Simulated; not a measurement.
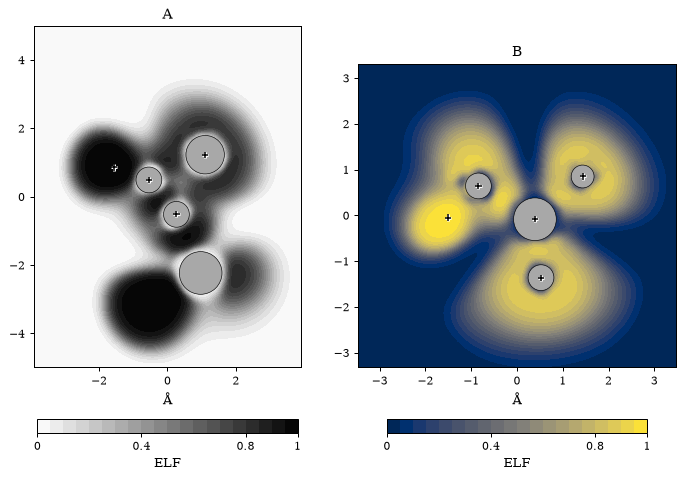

The electron localisation function of 2 systems, each on a plane through atoms (crosses mark nuclei in the plane; grey discs cover the cores).

Level of theory: RKS PBE0-D4/def2-TZVPPD.

System 1: BFHO2 (SMILES [O-]B(O)F) (charge −1), the molecular plane. Geometry: PBE0-D4/def2-TZVPD.

```xyz
5

O    -1.0632   -0.3345    0.9408
B    -0.3898    0.0376   -0.0865
O     1.0378    0.0617   -0.2052
F    -0.9235    0.4945   -1.2964
H     1.3388   -0.2592    0.6473
```

System 2: C2H3SSi (charge −1), the plane of atoms C1, C3 and S4. Geometry: PBE0-D4/def2-TZVPD.

```csv
atom,x (Å),y (Å),z (Å)
C,0.0496,-0.2215,0.0752
Si,-1.3751,0.9767,0.3535
C,1.1618,-0.8521,0.2382
S,0.0662,-2.0601,-0.5309
H,-1.8088,1.0512,-1.1079
H,-0.4863,2.2283,0.3398
H,2.1655,-0.8550,0.6238
```

Q: Match each panel to its system.

A: Panel A is system 2, C2H3SSi: the plane holds C, S and H. C–C (1.29 Å): the ELF peaks at about 0.90 between the atoms (a short, multiple covalent bond). Panel B is system 1, BFHO2: the plane holds O, B, F and H. B–O (1.28 Å): the ELF peaks at about 0.85 between the atoms (a short, strongly polar bond).

Of two timed runs behind this (PBE0-D4/def2-TZVPPD; inputs of 5 to 7 atoms), the shorter took 1.7 s of wall time and the longer 3.7 s, on 2 threads of Intel Xeon 6975P-C or Intel Xeon Platinum 8488C. Launch command: `dft run in.yaml --threads 2 --pin off --events-out ev --progress --plain --max-ram 4352MiB`. The hosts were shared with other jobs. The program was a development build.
